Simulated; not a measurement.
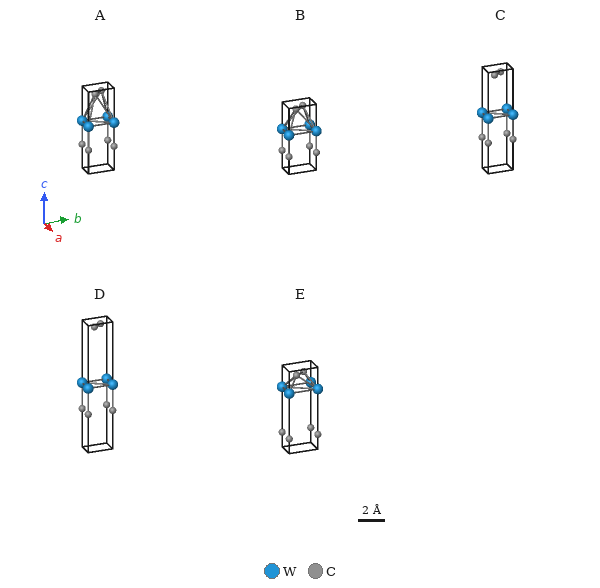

5 geometries from one relaxation of solid WC3 (a generated structure, set up in P6mm) (coarse preliminary run), in shuffled order. The picture is a ball-and-stick view of the cell of the calculation, seen slightly off an axis.

All numbers below come from an electronic-structure code, DFT PBE, scalar-relativistic, plane waves, PAW. (plane-wave cutoff 420 eV; k-point mesh 6 × 6 × 4; occupations gaussian; smearing width 0.1 eV; no spin polarisation; cell and atoms relaxed; force threshold 0.04 eV/Å; at most 70 steps)

> Order the frames from highest to lowest energy.

E, B, A, C, D. They are steps 0, 5, 9, 16, 30, at +1972 meV per atom, +648 meV per atom, +174 meV per atom, +70.3 meV per atom relative to the last. The energy falls by 1972 meV per atom in 25 accepted moves (30 points after the start). The largest force component goes from 6 to 0.0091 eV/Å. The pressure goes from 13.47 to 0.10 GPa. The line search rejected the trial step at point 25 of the run, counted from 0. The SCF was repeated 4 times at an unchanged geometry on a basis and grid sized afresh for the cell, which shifted the energy by 24.5 meV per atom at most. The atom that moves furthest relative to the cell is the W atom (2.32 Å along −c). Largest moves by element: W 2.32 Å, C 1.23 Å. The drawn cell changes as follows: a = b 2.967 → 2.543 Å (−14.3 %), c 6.529 → 10.134 Å (+55.2 %); the volume changes by +14.0 %. Among the contacts that change: C–W 2.066 → 4.888 Å, C–W 3.624 → 2.070 Å, W–W 2.967 → 2.543 Å, C–C 1.713 → 1.468 Å. New near contacts form: C–W (3.62 → 2.07 Å). Near contacts open: C–W (2.07 → 4.89 Å). The space group stays P6mm (No. 183).

Run time: the PBE cell relaxation behind this (4 atoms in its input) needed 58 s on one thread of Arm Neoverse V2, with a peak memory of 0.32 GiB. Launch command: `dft run input.yaml --threads 1 --pin off --max-ram 2560MiB --backend cpu --events-out ev --progress --plain --runs-dir out`. The host was shared, and the program was a development build.
